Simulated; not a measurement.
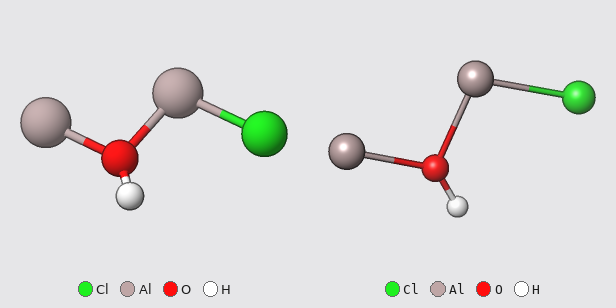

Both panels show the same species.

The geometry was computed by an optimisation with PBE0-D4/def2-TZVP. No frequency run is at hand to confirm it as a minimum.

> Which formula does it have?

Al2ClHO, 5 atoms: 2 aluminium, 1 chlorine, 1 hydrogen and 1 oxygen.

> How many atoms are distinct by symmetry?

5: 1 Cl, 1 Al, 1 O, 1 Al, 1 H.

> Count the bonded pairs by element.

2 Al–O, 1 Al–Cl, 1 O–H. Sticks follow a distance rule.

> Give the symmetry (Schoenflies symbol).

Cs.

More results for the same structure follow; atom numbers are the same in all pictures, views and colours differ.

## Geometry

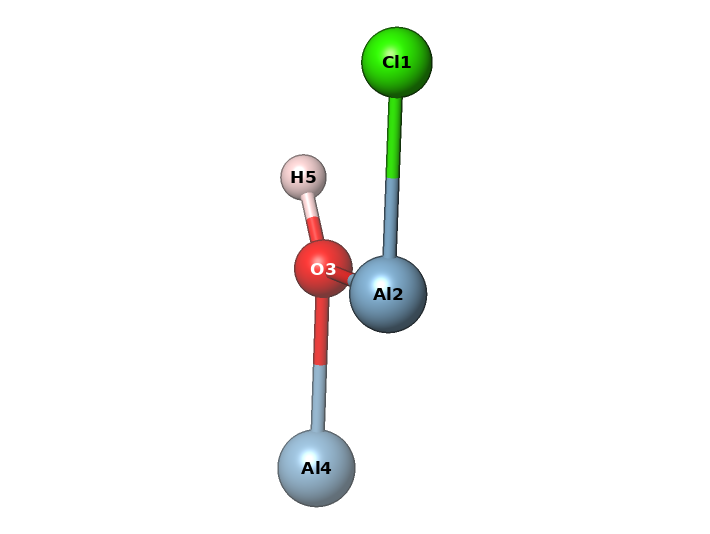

O3 lies behind Al2. The molecule seen a little off the Al2–O3 bond, Al2 in front. Distant atoms are faded towards the background colour. No frequency run is at hand to confirm it as a minimum.

> What is the torsion angle Cl1–Al2–O3–Al4? The sign is positive where the front bond must turn clockwise to cover the back bond.

180°, antiperiplanar (anti).

## Electronic properties

No frequency run is at hand to confirm it as a minimum. Level of theory: RKS PBE0-D4/def2-TZVPP.

> Give the LUMO energy (Kohn–Sham orbital) at this level.

−1.90 eV.

> What is the HOMO energy (Kohn–Sham orbital)?

−5.62 eV.

## Dipole moment

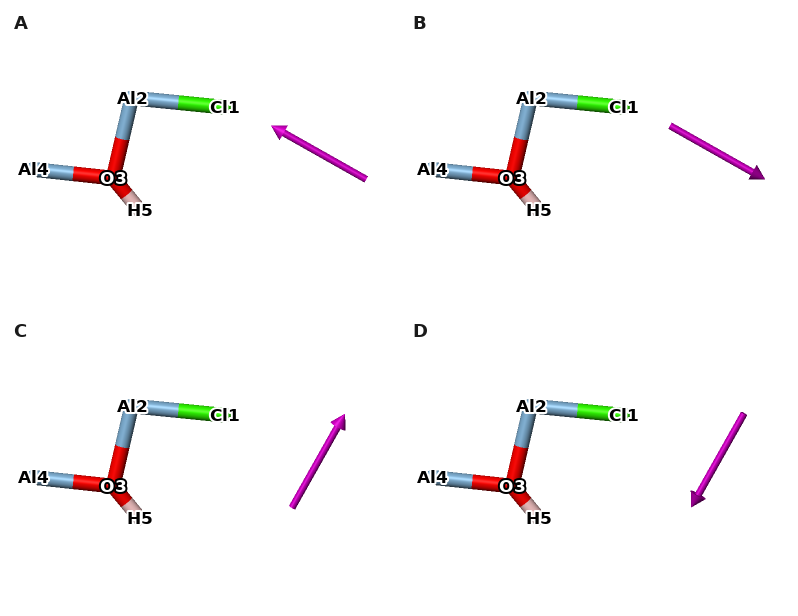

The same molecule four times, each with an arrow. No frequency run is at hand to confirm it as a minimum. Method: RKS PBE0-D4/def2-TZVP.

> Which arrow points along the dipole moment, from the negative to the positive end?

D. The dipole moment is 3.31 D; it points from the side of Cl1 to the side of Al4 (the outermost atoms at the two ends).

## Charges

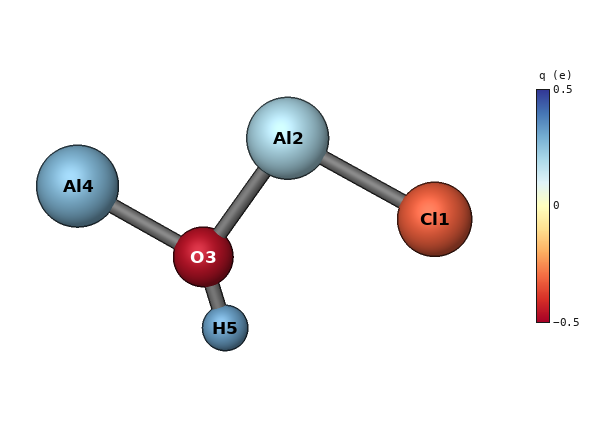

Atoms are coloured by their Mulliken charges. No frequency run is at hand to confirm it as a minimum. Properties computed with RKS PBE0-D4/def2-TZVP.

List the Mulliken charges.

```
atom  value (e)
 Cl1      −0.32
 Al2       0.19
  O3      −0.46
 Al4       0.28
  H5       0.31
```

Mulliken values depend strongly on the basis set and can even reverse the polarity of a bond.

Wall time of the runs with 5 atoms in the input: PBE0-D4/def2-TZVPP, 2.5 s; PBE0-D4/def2-TZVP, 19 s. They ran on 2 threads of Arm Neoverse V1. Launch command: `dft run in.yaml --threads 2 --pin off --events-out ev --progress --plain --max-ram 4352MiB`. This isn't a like-for-like benchmark. The hosts were shared, so the times are rough. The program was a development build.
